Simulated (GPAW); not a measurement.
# Charge redistribution in BePd

BePd in the cubic space group Pm3̄m; a = 2.833 Å. The map shows the electron density less that of free, spherical, neutral atoms set at the same places, in a plane through a Pd atom and its nearest Be neighbour. It comes from a PBE density from GPAW (a 450 eV cutoff and 8 × 8 × 8 k-points). The geometry is the one relaxed with PBE. Red marks more electrons than in the free atoms, blue fewer; grey discs hide the 0.65 Å about each nucleus in or near the plane. Values under −0.12 e/Å³, found near nuclei, share the last colour.

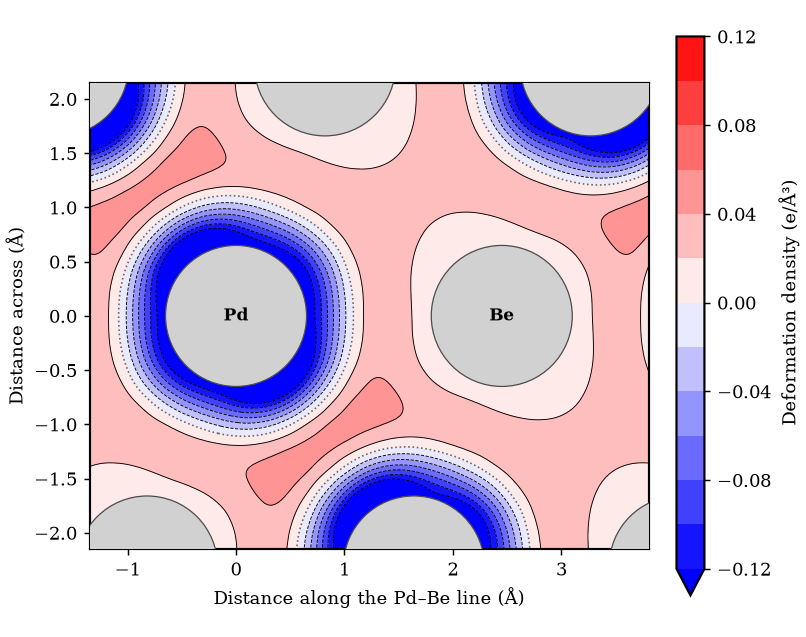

Pd and Be are 2.45 Å apart, and the deformation density between them is highest about halfway, at 0.035 e/Å³. There is no strong ridge between the nuclei, as is usual for metals, whose bonding electrons are spread over the whole crystal. In the whole cell, more than half an ångström from the nuclei, the deformation density runs from −0.303 to 0.050 e/Å³. The structure is taken as given: this run doesn't tell whether it is the form that the compound takes at room conditions.

Unless a measurement is named, the values are calculated.

The run (GPAW, SCF and density, PBE, BePd, 2 atoms, k-mesh 8×8×8, cutoff 450 eV) took 4.2 s on 4 MPI ranks of Arm Neoverse V2, shared host.
